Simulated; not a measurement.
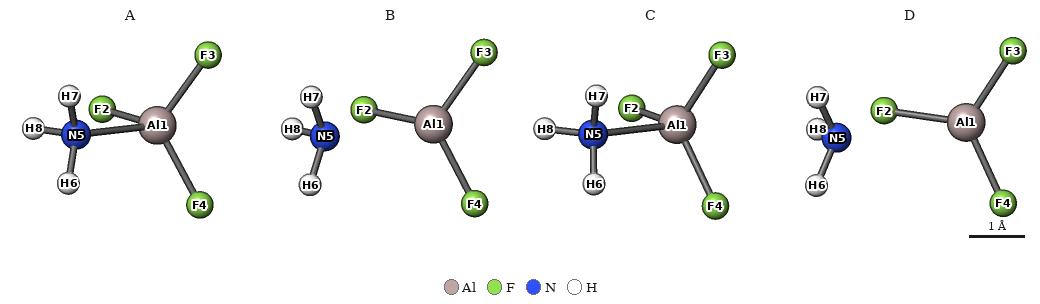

4 geometries from one relaxation of AlNH$_{3}$F$_{3}$, in shuffled order. A ball-and-stick model, seen at a tilt.

The run was meant to prepare an end point of a later path (reaction) calculation, from a guessed geometry; whether the relaxed structure still is that end point isn't judged here.

Level of theory: RHF/6-31G*. Settings: no spin polarisation; force threshold 0.03 eV/Å; at most 50 steps.

Q: Put them in the order of the run, from the start to the converged end.

A: D, B, A, C. They are steps 0, 2, 4, 7, at +31.7 kcal/mol, +18.0 kcal/mol, +3.65 kcal/mol relative to the last. The largest moves after the best rigid fit, 0.76 Å, are those of F3 and H7. Largest moves by element: F 0.76 Å, H 0.75 Å, Al 0.60 Å, N 0.49 Å. Among the contacts that change: Al1–N5 3.094 → 2.025 Å, Al1–F3 1.623 → 1.646 Å, N5–H8 1.027 → 1.006 Å, Al1–F2 1.662 → 1.646 Å. New bonds form, among them: Al1–N5 (3.09 → 2.03 Å). Bond angles that change, for instance: F3–Al1–F4 121.2° → 116.7°, F2–Al1–F3 118.8° → 116.7°. The energy falls by 31.7 kcal/mol in 7 geometry steps. Largest force component: 1.4 eV/Å at the start, 0.0067 eV/Å at the end.

Limits of the set-up: Hartree-Fock leaves out electron correlation.

Timing: the run behind this (8 atoms in its input) needed 14 s (wall time) on one thread of Arm Neoverse V1, with a peak memory of 0.15 GiB. The command was `dft run input.yaml --threads 1 --pin off --max-ram 2048MiB --backend cpu --events-out ev --progress --plain --runs-dir out`. The host was shared with other jobs. The program was a development build.
